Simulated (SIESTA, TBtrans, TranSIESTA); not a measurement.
# C4 chain between two Bi chains (relaxed at zero bias, lead layers held): electron transport, part 3 of 4

Aim: the current through C4 chain between two Bi chains (relaxed at zero bias, lead layers held) as the bias grows, with the potential solved under bias. The current runs along the third cell vector; the first and last atoms are layers of the leads.

SIESTA 5.4.2, TranSIESTA 5.4.2 and TBtrans 5.4.2; LDA, numerical atomic orbitals (DZP), PseudoDojo norm-conserving files converted to PSML; Green functions with half-infinite leads (the session's first sound run).

So far, transmission at the Fermi level: step 5 (T(E) at 0 V) 2.00. Also open channels of the lead: step 5 3.00.

## (6) Self-consistent junction under bias, bias -0.3 V

This step: LDA, numerical atomic orbitals (DZP), PseudoDojo norm-conserving files converted to PSML; open system by non-equilibrium Green functions (TranSIESTA 5.4.2).

The lower lead's level is set to -0.15 eV and the upper one's to +0.15 eV. The run starts from the density of the voltage before, since a large jump in bias often fails to converge.

DEV.fdf

```
SystemLabel DEV
NumberOfAtoms 14
NumberOfSpecies 2
%block ChemicalSpeciesLabel
  1 83 Bi
  2 6 C
%endblock ChemicalSpeciesLabel
LatticeConstant 1.0 Ang
%block LatticeVectors
  9.000000 0.000000 0.000000
  0.000000 9.000000 0.000000
  0.000000 0.000000 33.984600
%endblock LatticeVectors
AtomicCoordinatesFormat Ang
%block AtomicCoordinatesAndAtomicSpecies
  4.500000 4.500000 1.450000 1
  4.500000 4.500000 4.350000 1
  4.500000 4.500000 7.250000 1
  4.500000 4.500000 10.017211 1
  4.500000 4.500000 12.964582 1
  4.500000 4.500000 15.045428 2
  4.500000 4.500000 16.326942 2
  4.500000 4.500000 17.657667 2
  4.500000 4.500000 18.939175 2
  4.500000 4.500000 21.020024 1
  4.500000 4.500000 23.967392 1
  4.500000 4.500000 26.734600 1
  4.500000 4.500000 29.634600 1
  4.500000 4.500000 32.534600 1
%endblock AtomicCoordinatesAndAtomicSpecies
XC.Functional LDA
XC.Authors PW92
PAO.BasisSize DZP
PAO.EnergyShift 0.01 Ry
PAO.SplitNorm 0.15
Mesh.Cutoff 250 Ry
ElectronicTemperature 300 K
Spin non-polarized
MaxSCFIterations 120
SCF.MustConverge true
SCF.DM.Tolerance 0.002
SCF.H.Tolerance 0.03 eV
TS.SCF.DM.Tolerance 0.0001
TS.SCF.H.Tolerance 3.675e-04 Ry
SCF.Mixer.Method Pulay
SCF.Mixer.Weight 0.1
SCF.Mixer.History 4
WriteMullikenPop 1
%block kgrid.MonkhorstPack
  1 0 0 0.0
  0 1 0 0.0
  0 0 5 0.0
%endblock kgrid.MonkhorstPack
%block TS.Elecs
  Left
  Right
%endblock TS.Elecs
%block TS.Elec.Left
  HS ELEC.TSHS
  chemical-potential Left
  semi-inf-direction -A3
  electrode-position 1
  bulk true
  Eta 0.0001 eV
  Out-of-core true
  tbt.Out-of-core false
%endblock TS.Elec.Left
%block TS.Elec.Right
  HS ELEC.TSHS
  chemical-potential Right
  semi-inf-direction +A3
  electrode-position end -1
  bulk true
  Eta 0.0001 eV
  Out-of-core true
  tbt.Out-of-core false
%endblock TS.Elec.Right
%block TS.ChemPots
  Left
  Right
%endblock TS.ChemPots
%block TS.ChemPot.Left
  mu V/2
  contour.eq
    begin
      C-Left
      T-Left
    end
%endblock TS.ChemPot.Left
%block TS.Contour.C-Left
  part circle
  from -50.0 eV + V/2 to -10 kT + V/2
  points 25
  method g-legendre
%endblock TS.Contour.C-Left
%block TS.Contour.T-Left
  part tail
  from prev to inf
  points 10
  method g-fermi
%endblock TS.Contour.T-Left
%block TS.ChemPot.Right
  mu -V/2
  contour.eq
    begin
      C-Right
      T-Right
    end
%endblock TS.ChemPot.Right
%block TS.Contour.C-Right
  part circle
  from -50.0 eV - V/2 to -10 kT - V/2
  points 25
  method g-legendre
%endblock TS.Contour.C-Right
%block TS.Contour.T-Right
  part tail
  from prev to inf
  points 10
  method g-fermi
%endblock TS.Contour.T-Right
TS.Elecs.Neglect.Principal true
TS.Contours.Eq.Pole 2.5 eV
%block TS.Contours.nEq
  neq
%endblock TS.Contours.nEq
%block TS.Contour.nEq.neq
  part line
  from -|V|/2 - 5 kT to |V|/2 + 5 kT
  delta 0.02 eV
  method mid-rule
%endblock TS.Contour.nEq.neq
SaveElectrostaticPotential true
DM.UseSaveDM true
SolutionMethod transiesta
TS.Voltage -0.3 eV
TS.SCF.dQ.Converge false
TS.Contours.nEq.Eta 0.005 eV
```

Launch:

```
$ OMP_NUM_THREADS=1 mpirun -n 2 siesta DEV.fdf > main.scf-0.3.out
```

The program printed:

```text
[set-up: chosen lines alone; mixer, timer, moment and ruler lines and repeats of a warning are left out throughout]
                           *  WELCOME TO SIESTA  *
reinit: Reading from file DEV.fdf
reinit: System Label: DEV
Semicore shell(s) with 10 electrons included in the valence for Bi
# WARNING: This information might be incomplete!
siesta: System type = chain
initatomlists: Number of atoms, orbitals, and projectors:     14   232   212
redata: Spin configuration                          = none
redata: Mesh Cutoff                                 =   250.0000 Ry
redata: Max. number of SCF Iter                     =      120
Total number of electrons:   166.000000
siesta: k-grid: Number of k-points = 3
ts: Voltage                                         =   -0.3000 Volts
ts: Electronic temperature                          =  300.000000 K
ts: Solution method                                 =    BTD
ts:           >> Electrodes <<
ts: >> Left
ts:   Semi-infinite direction for electrode         = negative wrt. E3
ts:   Chemical shift                                =   -0.150000 eV
ts:   Electronic temperature                        =  300.000000 K
ts:   Bulk H, S in electrode region                 =    T
ts: >> Right
ts:   Semi-infinite direction for electrode         = positive wrt. E3
ts:   Chemical shift                                =    0.150000 eV
ts:   Electronic temperature                        =  300.000000 K
ts:   Bulk H, S in electrode region                 =    T
ts:            >> Residual contour <<
ts:    Number of poles                              =   16
ts:    Number of poles                              =   16
ts:          >> Equilibrium contour <<
ts:         >> non-Equilibrium contour <<
 Left principal cell is perfect!
 Right principal cell is perfect!
Attempting to read DM, EDM from TSDE file... Succeeded...
                     *  WELCOME TO TRANSIESTA  *
InitMesh: MESH = 90 x 90 x 324 = 2624400
InitMesh: Mesh cutoff (required, used) =   250.000   251.205 Ry
[...]
transiesta: Charge distribution, target =    166.00000
Total charge                  [Q]  :    166.04844
Device                        [D]  :     75.05641
Left                          [E1] :    44.01739
Left                 / device [C1] :     1.01289
Right                         [E2] :    44.01738
Right                / device [C2] :     1.01289
Other                         [O]  :      0.93148
Excess charge                [dQ]  :  4.84427E-02
ts-q:         D        E1        C1        E2        C2         dQ
ts-q:    75.044    44.017     0.993    44.017     1.019  0.229E-01
[...]
iscf     Eharris(eV)        E_KS(eV)     FreeEng(eV)     dDmax    Ef(eV) dHmax(eV)
ts-scf:    1   -26811.740274   -26812.005806   -26812.005806  0.046316 -4.313559  0.423941
ts-q:    75.091    44.017     1.009    44.017     1.013  0.790E-01
ts-scf:    2   -26812.692291   -26812.358827   -26812.358827  0.018892 -4.313559  0.255893
ts-q:    75.042    44.017     1.007    44.017     1.011  0.267E-01
ts-scf:    3   -26811.802422   -26812.081981   -26812.081981  0.005630 -4.313559  0.154621
ts-q:    75.061    44.017     1.010    44.017     1.009  0.468E-01
ts-scf:    4   -26812.293381   -26812.188496   -26812.188496  0.003636 -4.313559  0.052997
ts-q:    75.060    44.017     1.013    44.017     1.007  0.459E-01
ts-scf:    5   -26812.186914   -26812.187551   -26812.187551  0.003405 -4.313559  0.034752
ts-q:    75.061    44.017     1.013    44.017     1.007  0.470E-01
ts-scf:    6   -26812.199110   -26812.193549   -26812.193549  0.000925 -4.313559  0.017722
ts-q:    75.061    44.017     1.014    44.017     1.006  0.468E-01
ts-scf:    7   -26812.190486   -26812.191993   -26812.191993  0.000449 -4.313559  0.012988
ts-q:    75.061    44.017     1.014    44.017     1.006  0.470E-01
ts-scf:    8   -26812.191468   -26812.191740   -26812.191740  0.001209 -4.313559  0.008010
ts-q:    75.060    44.017     1.014    44.017     1.006  0.466E-01
ts-scf:    9   -26812.185691   -26812.188708   -26812.188708  0.000506 -4.313559  0.004594
ts-q:    75.061    44.017     1.014    44.017     1.006  0.471E-01
ts-scf:   10   -26812.193656   -26812.191188   -26812.191188  0.000201 -4.313559  0.003359
ts-q:    75.061    44.017     1.014    44.017     1.006  0.469E-01
ts-scf:   11   -26812.188993   -26812.190096   -26812.190096  0.000132 -4.313559  0.001871
ts-q:    75.061    44.017     1.014    44.017     1.006  0.468E-01
ts-scf:   12   -26812.188580   -26812.189329   -26812.189329  0.000121 -4.313559  0.001447
ts-q:    75.061    44.017     1.014    44.017     1.006  0.468E-01
ts-scf:   13   -26812.189861   -26812.189598   -26812.189598  0.000029 -4.313559  0.000830
SCF Convergence by DM+H criterion
max |DM_out - DM_in|         :     0.0000292505
max |H_out - H_in|      (eV) :     0.0008300164
     Q(TS) - Q(dev)          :     0.0467964004
SCF cycle converged after 13 iterations
[...]
siesta: E_KS(eV) =           -22911.5786
[...]
Max    1.081274    constrained
[...]
Max    1.081274    constrained
[...]
transiesta: Charge distribution, target =    166.00000
Total charge                  [Q]  :    166.04680
Device                        [D]  :     75.06055
Left                          [E1] :    44.01739
Left                 / device [C1] :     1.01408
Right                         [E2] :    44.01738
Right                / device [C2] :     1.00591
Other                         [O]  :      0.93148
Excess charge                [dQ]  :  4.67964E-02
[...]
siesta: Final energy (eV):
siesta:  Band Struct. =   -3315.853969
siesta:       Kinetic =   11041.853157
siesta:       Hartree =   14918.741994
siesta:         Edftu =       0.000000
siesta:       Eso     =       0.000000
siesta:    Ext. field =       0.000000
siesta:         Exch. =   -5516.798826
siesta:         Corr. =    -516.821226
siesta:     Bulk bias =       0.000000
siesta:   Exch.-corr. =   -6033.620051
siesta:  Ion-electron =  -40559.996600
siesta:       Ion-ion =   -2278.557105
siesta:       Ekinion =       0.000000
siesta: D3 dispersion =       0.000000
siesta:         Total =  -22911.578605
ts:         E-dN  =       0.080567
ts:     Band Stru =   -1452.135738
ts:       Kinetic =    4682.522047
ts:      Ion-elec =  -38101.276483
ts:         Total =  -26812.189598
siesta:         Fermi =      -4.313559
siesta: Atomic forces (eV/Ang):
siesta:      1    0.000000    0.000000   -0.368778
siesta:      2    0.000000    0.000000   -0.025207
siesta:      3   -0.000000   -0.000000    0.230507
siesta:      4    0.000000    0.000000   -0.712225
siesta:      5   -0.000000    0.000000   -0.134156
siesta:      6    0.000000    0.000000    0.175800
siesta:      7   -0.000000   -0.000000   -0.101107
siesta:      8    0.000000    0.000000    0.057849
siesta:      9    0.000000    0.000000   -0.292996
siesta:     10   -0.000000   -0.000000    0.180868
siesta:     11    0.000000    0.000000    1.081274
siesta:     12    0.000000   -0.000000   -0.676811
siesta:     13    0.000000    0.000000   -0.001429
siesta:     14    0.000000   -0.000000    0.632829
siesta: ----------------------------------------
siesta:    Tot    0.000000    0.000000    0.046416
[...]
WARNING: BASIS_ENTHALPY and BASIS_HARRIS_ENTHALPY files are deprecated. They will be removed in future releases.
[...]
Mulliken Atomic Populations:
Atom #   charge [q] valence [e]  Species
     1    -0.003022   15.003022  Bi
     2     0.008072   14.991928  Bi
     3     0.004779   14.995221  Bi
     4    -0.046573   15.046573  Bi
     5     0.138070   14.861930  Bi
     6    -0.210531    4.210531  C
     7     0.084220    3.915780  C
     8     0.084817    3.915183  C
     9    -0.212208    4.212208  C
    10     0.145527   14.854473  Bi
    11    -0.053867   15.053867  Bi
    12     0.008923   14.991077  Bi
    13     0.008019   14.991981  Bi
    14    -0.003021   15.003021  Bi
--------------------
 Total    -0.046796
[...]
dhscf: Vacuum level (max, mean) =    0.501011    0.127298 eV
[...]
Job completed
Job completed
```

It took 13 s on 2 MPI ranks of Arm Neoverse V2, shared host; peak memory 0.75 GiB.

This step gave:

| Property | Result |
| --- | --- |
| excess charge of the open region | 0.0468 e |

The potential energy less that at 0 V, bias -0.3 V oscillates, so the rows of the table below give means over windows of 2 Å about each position, cut where the curve ends. Its maxima inside the range that stand out by 2 % of the span (Å: eV): 5.7: -0.118, 10.1: -0.0316, 12.8: -0.00535, 19.3: 0.0142, 23.0: 0.0580, 25.8: 0.138. Its minima: 8.2: -0.148, 10.9: -0.0555, 14.5: -0.0285, 21.0: 0.00138, 23.9: 0.0269, 28.1: 0.114.

Electrostatic, mean over the points within 1.5 Å of the atoms' projections. Potential energy less that at 0 V, bias -0.3 V against z; means over each step:

| z (Å) | potential energy less that at 0 V, bias -0.3 V (eV) |
| --- | --- |
| 0 | -0.146 |
| 2 | -0.136 |
| 4 | -0.123 |
| 6 | -0.120 |
| 8 | -0.139 |
| 10 | -0.0555 |
| 12 | -0.0225 |
| 14 | -0.0197 |
| 16 | -0.00497 |
| 18 | 0.00591 |
| 20 | 0.00645 |
| 22 | 0.0243 |
| 24 | 0.0514 |
| 26 | 0.130 |
| 28 | 0.116 |
| 30 | 0.122 |
| 32 | 0.136 |

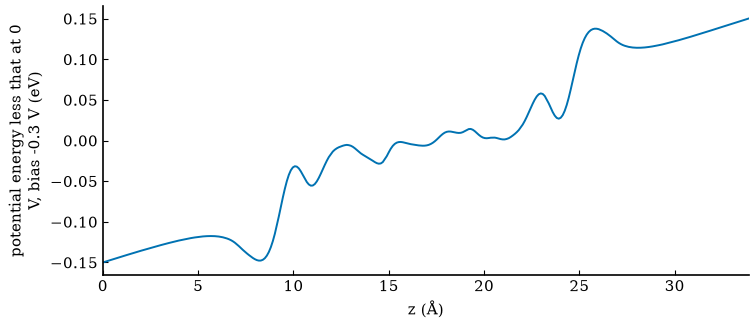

Potential energy less that at 0 V, bias -0.3 V against z.

The open region is not held to a fixed charge; it ends 0.047 electron over neutrality, which can shift levels. Over a third of the bias falls in the electrode layers or within 2 Å of them; a longer scattering region was not tried.

## (7) Transmission and current under bias, bias -0.3 V

This step: LDA, numerical atomic orbitals (DZP), PseudoDojo norm-conserving files converted to PSML; open system by non-equilibrium Green functions (TBtrans 5.4.2).

The transmission is formed anew from the Hamiltonian under bias, and the current is its integral weighted by the difference of the leads' Fermi functions.

TBT.fdf

```
TS.Voltage -0.3 eV
%block TBT.k
  1 0 0 0.0
  0 1 0 0.0
  0 0 1 0.0
%endblock TBT.k
%block TBT.Contour.line
  from -2.0125 eV to 2.0125 eV
  delta 0.025 eV
  method mid-rule
%endblock TBT.Contour.line
TBT.T.Bulk true
TBT.DOS.Gf true
TBT.T.Eig 3
TBT.Elecs.Eta 0.0001 eV
TBT.DOS.A true
TBT.Current.Orb true
%include DEV.fdf
```

Launch:

```
$ OMP_NUM_THREADS=1 mpirun -n 2 tbtrans TBT.fdf > main.tbt-0.3.out
```

The program printed:

```text
[set-up: chosen lines alone; mixer, timer, moment and ruler lines and repeats of a warning are left out throughout]
                           *  WELCOME TO TBtrans  *
reinit: Reading from file TBT.fdf
reinit: System Label: DEV
tbt: Number of transport k-points = 1
tbt: Electronic temperature (reference)             =  300.0000 K
tbt: Voltage                                        =   -0.3000 Volts
tbt:           >> Electrodes <<
tbt: >> Left
tbt:   Chemical shift                               =   -0.150000 eV
tbt:   Electronic temperature                       =  300.000000 K
tbt:   Electrode self-energy imaginary Eta          =  0.1000E-03 eV
tbt: >> Right
tbt:   Chemical shift                               =    0.150000 eV
tbt:   Electronic temperature                       =  300.000000 K
tbt:   Electrode self-energy imaginary Eta          =  0.1000E-03 eV
ts:              >> TBtrans contour <<
 Left principal cell is perfect!
 Right principal cell is perfect!
Region (8): [A]-device
  [ 4 -- 11 ]
  [ 1 -- 3 ]
  [ 4 -- 5 ]
  [ 12 -- 14 ]
  [ 10 -- 11 ]
Region (4): [TRI] device region
tbt: [memory] sum of electrode and sparse: 1.005 MB
tbt: Estimated file size of DEV.TBT.nc: 6.554 MB
[...]
Currents (ensure entire Fermi function window):
Left -> Right, V [V] / I [A]: -.300000     V / -.231100E-04 A
Left -> Right, V [V] / P [W]: -.300000     V / -.346522E-05 W
```

Run time: 2.2 s. Hardware: 2 MPI ranks; peak memory 0.19 GiB.

This step gave:

| Item | Value |
| --- | --- |
| transmission at the Fermi level | 1.992 |
| current | -4.62e-5 A, both spins |

One spin; bias -0.3 V. Transmission against energy, zero at the mean Fermi level:

| energy (eV) | transmission |
| --- | --- |
| -2.0000 | 0.00134 |
| -1.7500 | 0.00131 |
| -1.5000 | 0.00126 |
| -1.2500 | 0.724 |
| -1.0000 | 0.647 |
| -0.7500 | 1.02 |
| -0.5000 | 1.63 |
| -0.2500 | 1.96 |
| 0.0000 | 1.99 |
| 0.2500 | 1.95 |
| 0.5000 | 1.67 |
| 0.7500 | 1.25 |
| 1.0000 | 0.966 |
| 1.2500 | 0.882 |
| 1.5000 | 1.03 |
| 1.5750 | 1.13 |
| 1.7500 | 8.4e-4 |
| 2.0000 | 6.9e-4 |

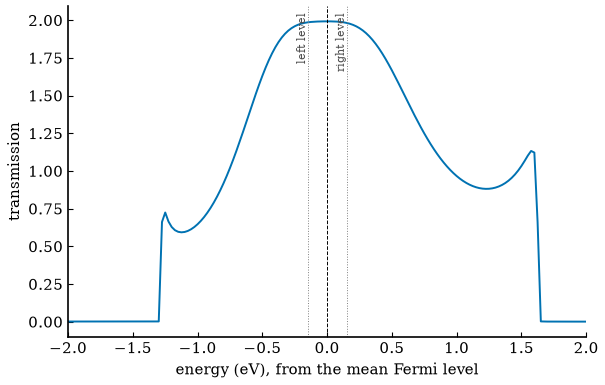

Transmission against energy.

The current is -46.2 μA for both spins, so I/V is 1.99 G0. TBtrans prints one spin, half of that. By hand: Landauer's sum over the window from -0.15 to 0.15 eV: T at five even points is 1.99, 1.99, 1.99, 1.99, 1.98, Simpson's rule gives a mean of 1.99, and I ≈ 77.48 µS × 1.99 × -0.3 V = -46.2 μA, with sharp Fermi edges.

## (8) The open system under bias, bias -0.6 V

This step: LDA, numerical atomic orbitals (DZP), PseudoDojo norm-conserving files converted to PSML; open system by non-equilibrium Green functions (TranSIESTA 5.4.2).

The bias moves on to -0.6 V from the last converged density.

DEV.fdf: that of step 6 with these lines changed.

```diff
@@ -135,3 +135,3 @@
 SolutionMethod transiesta
-TS.Voltage -0.3 eV
+TS.Voltage -0.6 eV
 TS.SCF.dQ.Converge false
```

Launch:

```
$ OMP_NUM_THREADS=1 mpirun -n 2 siesta DEV.fdf > main.scf-0.6.out
```

The program printed:

```text
[...]
initatomlists: Number of atoms, orbitals, and projectors:     14   232   212
siesta: k-grid: Number of k-points = 3
ts: Voltage                                         =   -0.6000 Volts
Attempting to read DM, EDM from TSDE file... Succeeded...
InitMesh: MESH = 90 x 90 x 324 = 2624400
[...]
iscf     Eharris(eV)        E_KS(eV)     FreeEng(eV)     dDmax    Ef(eV) dHmax(eV)
[...]
ts-scf:    8   -26812.003371   -26812.010008   -26812.010008  0.000618 -4.313559  0.014893
ts-q:    75.072    44.017     1.009    44.017     0.995  0.429E-01
[...]
ts-q:    75.072    44.017     1.009    44.017     0.995  0.426E-01
ts-scf:   11   -26812.011008   -26812.010350   -26812.010350  0.000064 -4.313559  0.002446
[...]
SCF Convergence by DM+H criterion
max |DM_out - DM_in|         :     0.0000638329
max |H_out - H_in|      (eV) :     0.0024462465
     Q(TS) - Q(dev)          :     0.0426260712
SCF cycle converged after 11 iterations
Total charge                  [Q]  :    166.04263
Excess charge                [dQ]  :  4.26261E-02
siesta:         Total =  -22911.399357
siesta:         Fermi =      -4.313559
dhscf: Vacuum level (max, mean) =    0.495379    0.123150 eV
Job completed
```

The job ended after 12 s (2 MPI ranks; peak memory 0.6 GiB).

The potential energy less that at 0 V, bias -0.6 V oscillates, so the rows of the table below give means over windows of 2.5 Å about each position, cut where the curve ends. Its maxima inside the range that stand out by 2 % of the span (Å: eV): 5.6: -0.240, 10.1: -0.0630, 12.6: -0.0360, 15.6: 0.00303, 18.1: 0.0353, 23.0: 0.119, 25.9: 0.269. Its minima: 8.3: -0.306, 11.0: -0.110, 14.4: -0.0811, 16.8: -0.0257, 19.9: -0.00135, 23.9: 0.0495, 28.0: 0.226.

Electrostatic, mean over the points within 1.5 Å of the atoms' projections. Potential energy less that at 0 V, bias -0.6 V against z; means over each step:

| z (Å) | potential energy less that at 0 V, bias -0.6 V (eV) |
| --- | --- |
| 0.0 | -0.291 |
| 2.5 | -0.266 |
| 5.0 | -0.243 |
| 7.5 | -0.278 |
| 10.0 | -0.126 |
| 12.5 | -0.0522 |
| 15.0 | -0.0380 |
| 17.5 | 0.00403 |
| 20.0 | 0.0130 |
| 22.5 | 0.0738 |
| 25.0 | 0.180 |
| 27.5 | 0.236 |
| 30.0 | 0.245 |
| 32.5 | 0.280 |

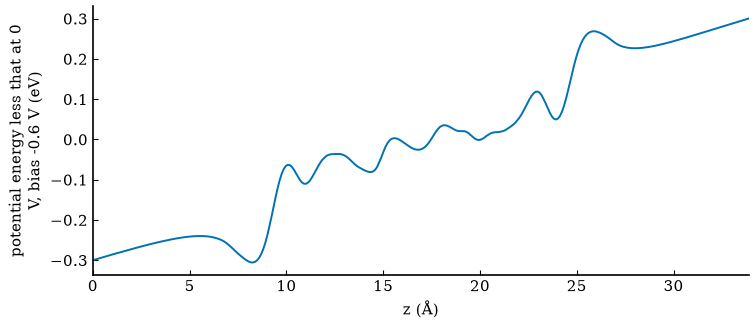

Potential energy less that at 0 V, bias -0.6 V against z.

The open region is not held to a fixed charge; it ends 0.043 electron over neutrality, which can shift levels. Over a third of the bias falls in the electrode layers or within 2 Å of them; a longer scattering region was not tried.

[end of part 3 of 4]

[Logs are printed without paths, hosts, clocks, repeated set-up lines and the standing remarks that a program may print on its own settings, such as how far it seeks lower states.]

[Hosts, paths, dates, database ids (printed as entryN), source tags and the programs' standing remarks are cut or masked in the printed files.]

[The hand estimate by Mott's formula is printed only where it lies within 25 % of the full integral.]
